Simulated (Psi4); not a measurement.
# Geometry relaxation of C2F4 (part 1 of 4)

The run: geometry relaxation of C2F4. Method and program: PBE/def2-SVP, RKS, dispersion D3(BJ) (Psi4 1.11).

The geometry comes from this level: PBE0-D4/def2-TZVP.

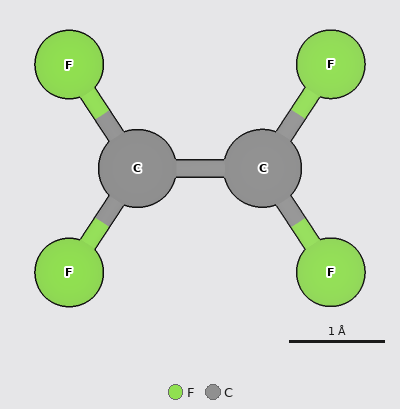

**Figure 1.** The input geometry (ball-and-stick view, seen on its broad side).

The input (input.inp)
```
memory 1600 MB

molecule {
  0 1
  F      1.169200    -1.134500    -0.708000
  C      0.202500    -0.640200     0.025700
  F     -0.337500    -1.520600     0.832300
  C     -0.188400     0.618800    -0.041100
  F      0.351500     1.499300    -0.847600
  F     -1.155200     1.113100     0.692600
}

set globals {
  basis def2-SVP
  reference rks
  geom_maxiter 60
}

optimize("pbe-d3bj2b")
```

Hardware: 1 thread of Intel Xeon @ 2.50GHz (Skylake/Cascade Lake), 176 GiB of memory available, shared host.

Run as:
```bash
psi4 -i input.inp -o input.out -n 1
```

Output
```
Psi4 1.11 release

gradient() will perform analytic gradient computation.

   => Loading Basis Set <=

    Name: DEF2-SVP
    Role: ORBITAL
    Keyword: BASIS

   => PBE-D3(BJ): Empirical Dispersion <=

        s6 =       1.000000
        s8 =       0.787500
        a1 =       0.428900
        a2 =       4.440700

         ---------------------------------------------------------
                                   SCF
                              RKS Reference
                        1 Threads,   1525 MiB Core
         ---------------------------------------------------------

  ==> Geometry <==

    Molecular point group: c1
    Full point group: C1

    Geometry (in Angstrom), charge = 0, multiplicity = 1:

       Center              X                  Y                   Z               Mass
    ------------   -----------------  -----------------  -----------------  -----------------
         F            1.162187999233    -1.123818999617    -0.700318999617    18.998403162730
         C            0.195487999233    -0.629518999617     0.033381000383    12.000000000000
         F           -0.344512000767    -1.509918999617     0.839981000383    18.998403162730
         C           -0.195412000767     0.629481000383    -0.033418999617    12.000000000000
         F            0.344487999233     1.509981000383    -0.839918999617    18.998403162730
         F           -1.162212000767     1.123781000383     0.700281000383    18.998403162730

  Running in c1 symmetry.

  Rotational constants: A =      0.18518  B =      0.10854  C =      0.06843 [cm^-1]
  Rotational constants: A =   5551.58657  B =   3253.94692  C =   2051.50183 [MHz]
  Nuclear repulsion =  245.555220689731556

  Charge       = 0
  Multiplicity = 1
  Electrons    = 48
  Nalpha       = 24
  Nbeta        = 24

  ==> Algorithm <==

  SCF Algorithm Type is DF.
  DIIS enabled.
  MOM disabled.
  Fractional occupation disabled.
  Guess Type is SAD.
  Energy threshold   = 1.00e-08
  Density threshold  = 1.00e-08
  Integral threshold = 1.00e-12

  ==> Primary Basis <==

  Basis Set: DEF2-SVP
    Blend: DEF2-SVP
    Number of shells: 36
    Number of basis functions: 84
    Number of Cartesian functions: 90
    Spherical Harmonics?: true
    Max angular momentum: 2

  ==> DFT Potential <==

   => LibXC <=

    Version 7.1.2

   => Composite Functional: PBE-D3BJ2B <=

    PBE GGA Exchange-Correlation Functional

    Deriv               =              1
    GGA                 =           TRUE
    Meta                =          FALSE

    Exchange Hybrid     =          FALSE
    MP2 Hybrid          =          FALSE

   => Exchange Functionals <=

    1.0000     XC_GGA_X_PBE

   => Correlation Functionals <=

    1.0000     XC_GGA_C_PBE

   => LibXC Density Thresholds  <==

    XC_GGA_C_PBE:  1.00E-12
    XC_GGA_X_PBE:  1.00E-15

   => Molecular Quadrature <=

    Radial Scheme          =       TREUTLER
    Pruning Scheme         =           NONE
    Nuclear Scheme         =       TREUTLER

    Blocking Scheme        =         OCTREE
    BS radius alpha        =              1
    Pruning alpha          =              1
    Radial Points          =             75
    Spherical Points       =            302
    Total Points           =         129198
    Total Blocks           =           1030
    Max Points             =            256
    Max Functions          =             81
    Weights Tolerance      =       1.00E-15

   => Loading Basis Set <=

    Name: (DEF2-SVP AUX)
    Role: JKFIT
    Keyword: DF_BASIS_SCF

  ==> Integral Setup <==

  DFHelper Memory: AOs need 0.027 GiB; user supplied 0.875 GiB.
  SCF_SUBTYPE=INCORE selected. In-core MEM_DF algorithm will be used.
  Using in-core AOs.

  ==> MemDFJK: Density-Fitted J/K Matrices <==

    J tasked:                   Yes
    K tasked:                    No
    wK tasked:                   No
    Memory [MiB]:               895
    Algorithm:                 Core
    Schwarz Cutoff:           1E-12
    Mask sparsity (%):       2.3526
    Fitting Condition:        1E-10

   => Auxiliary Basis Set <=

  Basis Set: (DEF2-SVP AUX)
    Blend: DEF2-UNIVERSAL-JKFIT
    Number of shells: 150
    Number of basis functions: 458
    Number of Cartesian functions: 550
    Spherical Harmonics?: true
    Max angular momentum: 4

  Cached 100.0% of DFT collocation blocks in 0.243 [GiB].

  Minimum eigenvalue in the overlap matrix is 1.9288316067E-03.
  Reciprocal condition number of the overlap matrix is 4.6084826032E-04.
    Using symmetric orthogonalization.

  ==> Pre-Iterations <==

  SCF Guess: Superposition of Atomic Densities via on-the-fly atomic UHF (no occupation information).

   -------------------------
    Irrep   Nso     Nmo
   -------------------------
     A         84      84
   -------------------------
    Total      84      84
   -------------------------

  ==> Iterations <==

                           Total Energy        Delta E     RMS |[F,P]|

   @DF-RKS iter SAD:  -474.72188624547960   -4.74722e+02   0.00000e+00
   @DF-RKS iter   1:  -474.62895200908810    9.29342e-02   5.00614e-03 ADIIS/DIIS
   @DF-RKS iter   2:  -474.65843180294701   -2.94798e-02   4.01015e-03 ADIIS/DIIS
   @DF-RKS iter   3:  -474.70222888914242   -4.37971e-02   3.29329e-04 ADIIS/DIIS
   @DF-RKS iter   4:  -474.70237958692184   -1.50698e-04   1.76965e-04 ADIIS/DIIS
   @DF-RKS iter   5:  -474.70245611143406   -7.65245e-05   2.00284e-05 DIIS
   @DF-RKS iter   6:  -474.70245709536590   -9.83932e-07   1.24200e-06 DIIS
   @DF-RKS iter   7:  -474.70245709752402   -2.15812e-09   5.26485e-07 DIIS
   @DF-RKS iter   8:  -474.70245709773411   -2.10093e-10   4.62563e-07 DIIS
   @DF-RKS iter   9:  -474.70245709852657   -7.92454e-10   1.11581e-08 DIIS
   @DF-RKS iter  10:  -474.70245709852668   -1.13687e-13   1.08605e-08 DIIS
   @DF-RKS iter  11:  -474.70245709852691   -2.27374e-13   3.49194e-10 DIIS
  Energy and wave function converged.

  ==> Post-Iterations <==

   Electrons on quadrature grid:
      Ntotal   =   47.9999855000 ; deviation = -1.450e-05

    Orbital Energies [Eh]
    ---------------------

    Doubly Occupied:

       1A    -24.313934     2A    -24.313747     3A    -24.313709
       4A    -24.313626     5A    -10.060354     6A    -10.059749
       7A     -1.192191     8A     -1.177524     9A     -1.133153
      10A     -1.120867    11A     -0.721725    12A     -0.590478
      13A     -0.556139    14A     -0.550669    15A     -0.510083
      16A     -0.496001    17A     -0.450372    18A     -0.421330
      19A     -0.395772    20A     -0.391063    21A     -0.388881
      22A     -0.386589    23A     -0.368604    24A     -0.212316

    Virtual:

      25A      0.001657    26A      0.032966    27A      0.089165
      28A      0.094606    29A      0.314016    30A      0.362318
      31A      0.365157    32A      0.396003    33A      0.420725
      34A      0.428525    35A      0.472746    36A      0.500958
      37A      0.524507    38A      0.658542    39A      1.009209
      40A      1.015230    41A      1.027296    42A      1.037941
      43A      1.084271    44A      1.103703    45A      1.169919
      46A      1.232744    47A      1.254443    48A      1.261258
      49A      1.310539    50A      1.365266    51A      1.371283
      52A      1.441045    53A      1.518905    54A      1.652041
      55A      1.679419    56A      1.748506    57A      1.753603
      58A      1.793285    59A      1.815238    60A      1.887695
      61A      1.958284    62A      2.064643    63A      2.322442
      64A      2.323002    65A      2.914773    66A      2.914861
      67A      2.920524    68A      2.922526    69A      2.923346
      70A      2.947113    71A      2.966447    72A      2.976487
      73A      2.981941    74A      3.119344    75A      3.132125
      76A      3.189726    77A      3.243852    78A      3.316296
      79A      3.390674    80A      3.616481    81A      3.626824
      82A      3.678179    83A      3.766403    84A      3.957504

    Final Occupation by Irrep:
              A
    DOCC [    24 ]
    NA   [    24 ]
    NB   [    24 ]

  @DF-RKS Final Energy:  -474.70245709852691

   => Energetics <=

    Nuclear Repulsion Energy =            245.5552206897315557
    One-Electron Energy =               -1146.3963598020209247
    Two-Electron Energy =                 478.3503771917245331
    DFT Exchange-Correlation Energy =     -52.2087118994355350
    Empirical Dispersion Energy =          -0.0029832785265479
    VV10 Nonlocal Energy =                  0.0000000000000000
    Total Energy =                       -474.7024570985269065

Computation Completed

Properties will be evaluated at   0.000000,   0.000000,   0.000000 [a0]

Properties computed using the SCF density matrix

 Multipole Moments:

 ------------------------------------------------------------------------------------
     Multipole            Electronic (a.u.)      Nuclear  (a.u.)        Total (a.u.)
 ------------------------------------------------------------------------------------

 L = 1.  Multiply by 2.5417464519 to convert [e a0] to [Debye]
 Dipole X            :          0.0001229            0.0000453            0.0001682
 Dipole Y            :         -0.0000549           -0.0000226           -0.0000775
 Dipole Z            :         -0.0001040           -0.0000226           -0.0001267
 Magnitude           :                                                    0.0002243

 ------------------------------------------------------------------------------------

	total time  =         10 seconds =       0.17 minutes

         ------------------------------------------------------------
                                   SCF GRAD
         ------------------------------------------------------------

  ==> Geometry <==

    Molecular point group: c1
    Full point group: C1

    Geometry (in Angstrom), charge = 0, multiplicity = 1:

       Center              X                  Y                   Z               Mass
    ------------   -----------------  -----------------  -----------------  -----------------
         F            1.162187999233    -1.123818999617    -0.700318999617    18.998403162730
         C            0.195487999233    -0.629518999617     0.033381000383    12.000000000000
         F           -0.344512000767    -1.509918999617     0.839981000383    18.998403162730
         C           -0.195412000767     0.629481000383    -0.033418999617    12.000000000000
         F            0.344487999233     1.509981000383    -0.839918999617    18.998403162730
         F           -1.162212000767     1.123781000383     0.700281000383    18.998403162730

  Nuclear repulsion =  245.555220689731556

  ==> Basis Set <==

  Basis Set: DEF2-SVP
    Blend: DEF2-SVP
    Number of shells: 36
    Number of basis functions: 84
    Number of Cartesian functions: 90
    Spherical Harmonics?: true
    Max angular momentum: 2

  ==> DFJKGrad: Density-Fitted SCF Gradients <==

    Gradient:                    1
    J tasked:                  Yes
    K tasked:                   No
    wK tasked:                  No
    Integrals threads:           1
    Memory [MiB]:             1144
    Schwarz Cutoff:          1E-12
    Fitting Condition:       1E-10

   => Auxiliary Basis Set <=

  Basis Set: (DEF2-SVP AUX)
    Blend: DEF2-UNIVERSAL-JKFIT
    Number of shells: 150
    Number of basis functions: 458
    Number of Cartesian functions: 550
    Spherical Harmonics?: true
    Max angular momentum: 4

   => Molecular Quadrature <=

    Radial Scheme          =       TREUTLER
    Pruning Scheme         =           NONE
    Nuclear Scheme         =       TREUTLER

    Blocking Scheme        =         OCTREE
    BS radius alpha        =              1
    Pruning alpha          =              1
    Radial Points          =             75
    Spherical Points       =            302
    Total Points           =         129198
    Total Blocks           =           1030
    Max Points             =            256
    Max Functions          =             81
    Weights Tolerance      =       1.00E-15

  -Total Gradient:
     Atom            X                  Y                   Z
    ------   -----------------  -----------------  -----------------
       1       -0.011674459277     0.004938248614     0.009209821798
       2       -0.004892687567     0.015844667249    -0.000859050160
       3        0.007092289300     0.009716233517    -0.009960941398
       4        0.004957139637    -0.015872783820     0.000810881806
       5       -0.007113600835    -0.009722103305     0.009984502445
       6        0.011631014183    -0.004903718101    -0.009185414669

	total time  =          2 seconds =       0.03 minutes

    			-----------------------------------------

    			 OPTKING 3.0: for geometry optimizations

    			        with contributions from

    			-----------------------------------------

	                            ===> Fragment 1 <==

	 Z (Atomic Numbers)          Masses                          Geom
	       9.000000            18.998403          2.19621702 -2.12371012 -1.32341111
	       6.000000            12.000000          0.36941878 -1.18961850  0.06308095
	       9.000000            18.998403         -0.65103333 -2.85333338  1.58733404
	       6.000000            12.000000         -0.36927516  1.18954669 -0.06315276
	       9.000000            18.998403          0.65098797  2.85345055 -1.58721688
	       9.000000            18.998403         -2.19626238  2.12363832  1.32333930

	 - Coordinate -           - BOHR/RAD -       - ANG/DEG -
	 R(1,2)           =         2.476304           1.310403
	 R(2,3)           =         2.476412           1.310461
	 R(2,4)           =         2.494400           1.319980
	 R(4,5)           =         2.476345           1.310425
	 R(4,6)           =         2.476443           1.310477
	 B(1,2,3)         =         1.977075         113.278029
	 B(1,2,4)         =         2.153062         123.361359
	 B(2,4,5)         =         2.153176         123.367915
	 B(2,4,6)         =         2.153052         123.360785
	 B(3,2,4)         =         2.153049         123.360612
	 B(5,4,6)         =         1.976957         113.271300
	 D(1,2,4,5)       =        -0.000126          -0.007223
	 D(1,2,4,6)       =         3.141532         179.996533
	 D(3,2,4,5)       =         3.141566         179.998483
	 D(3,2,4,6)       =         0.000039           0.002239

	        --- Internal Coordinate Step in ANG or DEG, aJ/ANG or AJ/DEG ---
	-------------------------------------------------------------------------------
	           Coordinate      Previous         Force          Change          New
	           ----------      --------        ------          ------        ------
	               R(1,2)       1.31040        0.12879        0.01278       1.32319
	               R(2,3)       1.31046        0.12837        0.01275       1.32321
	               R(2,4)       1.31998        0.26345        0.02718       1.34716
	               R(4,5)       1.31043        0.12859        0.01277       1.32319
	               R(4,6)       1.31048        0.12830        0.01274       1.32322
	             B(1,2,3)     113.27803        0.00013        0.40080     113.67883
	             B(1,2,4)     123.36136       -0.00007       -0.19971     123.16165
	             B(2,4,5)     123.36791       -0.00007       -0.20554     123.16237
	             B(2,4,6)     123.36079       -0.00007       -0.20152     123.15926
	             B(3,2,4)     123.36061       -0.00007       -0.20108     123.15953
	             B(5,4,6)     113.27130        0.00014        0.40707     113.67837
	           D(1,2,4,5)      -0.00722        0.00000        0.00722      -0.00000
	           D(1,2,4,6)     179.99653        0.00000        0.00455     180.00108
	           D(3,2,4,5)     179.99848        0.00000        0.00048     179.99896
	           D(3,2,4,6)       0.00224       -0.00000       -0.00224       0.00000
	-------------------------------------------------------------------------------

	                                 ==> Convergence Check <==

	Measures of convergence in internal coordinates in au.

	Criteria marked as inactive (o), active & met (*), and active & unmet ( ).

	----------------------------------------------------------------------------------------------~
	   Step    Total Energy     Delta E     Max Force     RMS Force      Max Disp      RMS Disp   ~
	----------------------------------------------------------------------------------------------~
	  Convergence Criteria     1.00e-06 *    3.00e-04 *             o    1.20e-03 *             o~
	----------------------------------------------------------------------------------------------~
	     1    -474.70245710   -4.75e+02      3.20e-02      1.16e-02 o    5.14e-02      1.85e-02 o  ~
	----------------------------------------------------------------------------------------------

Next Geometry in Ang
	Fragment 1 (Ang)

	    F   1.1762593698  -1.1374329152  -0.7087459756
	    C   0.1994821789  -0.6424691239   0.0340482588
	    F  -0.3486484736  -1.5281870952   0.8500953569
	    C  -0.1994564967   0.6424618652  -0.0340865959
	    F   0.3486402058   1.5282206551  -0.8500876310
	    F  -1.1762487889   1.1373926164   0.7087625890

    Structure for next step:
    Molecular point group: c1
    Full point group: C1

    Geometry (in Angstrom), charge = 0, multiplicity = 1:

    F            1.176255848287    -1.137430763737    -0.708745999249
    C            0.199478657393    -0.642466972382     0.034048235132
    F           -0.348651995182    -1.528184943752     0.850095333250
    C           -0.199460018214     0.642464016668    -0.034086619504
    F            0.348636684248     1.528222806574    -0.850087654602
    F           -1.176252310456     1.137394767839     0.708762565400

gradient() will perform analytic gradient computation.

  ==> Geometry <==

    Molecular point group: c1
    Full point group: C1

    Geometry (in Angstrom), charge = 0, multiplicity = 1:
```

The Psi4 run behind this (6 atoms in its input) took 35 s (wall time) on one thread of Intel Xeon Platinum 8259CL (Skylake/Cascade Lake). The machine was shared with other jobs, which can slow a run.
